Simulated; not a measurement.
# Distances in amorphous Zn₀.₈₁Cd₀.₁₉Te₀.₈₁Se₀.₁₉

Amorphous Zn₀.₈₁Cd₀.₁₉Te₀.₈₁Se₀.₁₉ at 5.54 g/cm³. 62 atoms were held at 2500 K as a melt, then quenched to 300 K at 500 K/ps, with the Stillinger–Weber potential of Zhou and co-workers (2013). After that the atoms were relaxed with PBE in the fixed cell. At this density PBE finds a pressure of 1.9 GPa: the cell would rather grow. g(r) compares the number of pairs at each distance with that of a uniform spread of atoms, here smoothed by 0.07 Å. Other pairs aren't drawn.

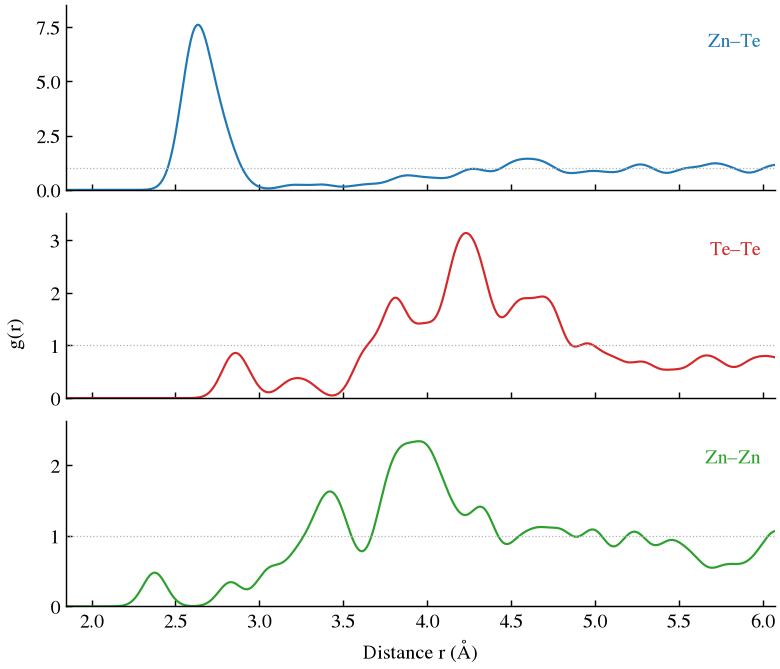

The Zn–Te bonds average 2.67 Å, with a spread of 0.09 Å. Any cutoff between 2.93 and 3.16 Å counts the same neighbours: 2.56 for each Zn atom on average. Its Se neighbours aren't counted here. Beyond 6.1 Å, half the width of the box, the cell's own copies would show.

Values given without a source come from calculations.

Measured cost: 8.2 min on 4 threads of Arm Neoverse V1, shared host (relaxation of atoms, PBE, Zn25Cd6Te25Se6, 62 atoms, k-mesh 1×1×1, cutoff 420 eV).
